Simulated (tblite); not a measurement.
```xyz
18
charge 0, multiplicity 1
C     2.0529    0.6445   -0.0565
C     0.6362    0.3006    0.3736
C     0.2764   -1.1851    0.3041
C    -1.2492   -1.1864    0.4270
C    -1.7087    0.0739   -0.3261
C    -0.4427    0.9121   -0.5234
F    -0.0601    0.8688   -1.8329
Br   -0.7204    2.8253   -0.1291
H     2.2085    1.7211   -0.0203
H     2.7679    0.1693    0.6098
H     2.2395    0.3010   -1.0715
H     0.4635    0.6629    1.3922
H     0.7591   -1.7625    1.0899
H     0.5821   -1.5865   -0.6638
H    -1.5334   -1.1170    1.4779
H    -1.6944   -2.0898    0.0145
H    -2.4674    0.6219    0.2305
H    -2.1185   -0.1677   -1.3077
```

Work out the structure from the coordinates.

The molecule is C6H10BrF. Its SMILES string is `C[C@@H]1CCC[C@@]1(F)Br`. Independent rings (smallest set): 1 of 5 members. Among its groups: C–F bond, C–Br bond. This geometry has C1 symmetry. Coordination: 6 C tetrahedral.

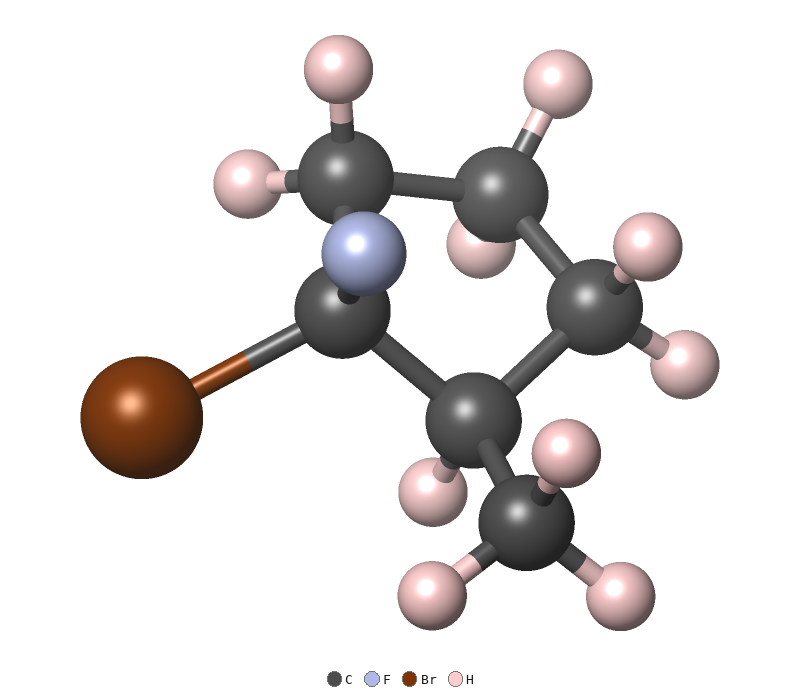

The picture comes from a calculation with tblite.

Run time: the GFN2-xTB harmonic vibrations run behind this (18 atoms in its input) took 0.65 s of wall time on one thread of Arm Neoverse V1, with a peak memory of 0.18 GiB. The host was shared with other jobs.
